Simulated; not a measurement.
```sh
dft run in.yaml --threads 4 --pin off --events-out ev --progress --plain --max-ram 66560MiB --backend cuda --devices 0, --max-vram 37GiB
```

```yaml
crystal:
  periodic: [false, false, false]
  atoms:
    - {symbol: Si, position_ang: [0.730753, -1.211990, 0.584110]}
    - {symbol: O, position_ang: [0.899646, 0.124950, 1.463036]}
    - {symbol: Si, position_ang: [0.262426, 1.056183, 2.657111]}
    - {symbol: O, position_ang: [-0.584844, -1.115106, -0.329444]}
    - {symbol: Si, position_ang: [-1.537881, -1.861745, -1.440227]}
    - {symbol: Cl, position_ang: [0.553413, -2.796669, 1.871721]}
    - {symbol: O, position_ang: [2.000959, -1.435176, -0.396675]}
    - {symbol: H, position_ang: [-1.119149, 1.463278, 2.298893]}
    - {symbol: H, position_ang: [1.123764, 2.254028, 2.795412]}
    - {symbol: H, position_ang: [0.243569, 0.296820, 3.931890]}
    - {symbol: H, position_ang: [-2.867631, -1.208172, -1.400531]}
    - {symbol: H, position_ang: [-0.941704, -1.711316, -2.790182]}
    - {symbol: H, position_ang: [-1.670635, -3.302368, -1.107659]}
    - {symbol: H, position_ang: [2.861829, -1.582491, -0.003124]}
basis:
  gaussian: {orbitals: def2-TZVPP}
hamiltonian: {xc: {name: wB97X-V}}
```

Describe the molecule in this file.

The molecule is ClH7O3Si3. The point group is C1. Coordination: 3 Si tetrahedral; 3 O bent.

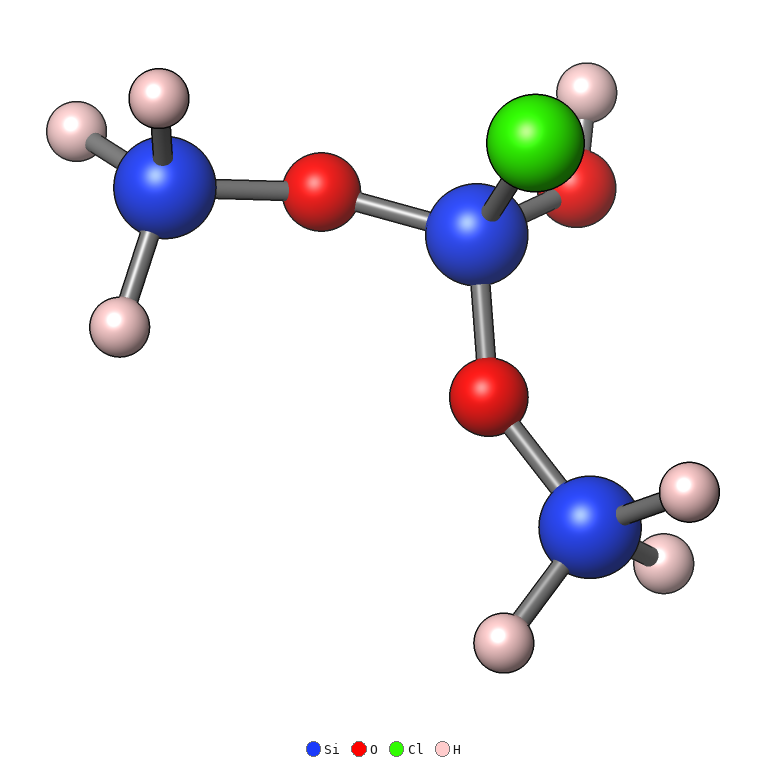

Cost: the wB97X-V/def2-TZVPP run behind this (14 atoms in its input) took 13 s on one NVIDIA H100 GPU, with 4 threads of AMD EPYC 7R13. The host and GPU were shared, so the time is rough. The program was a development build.
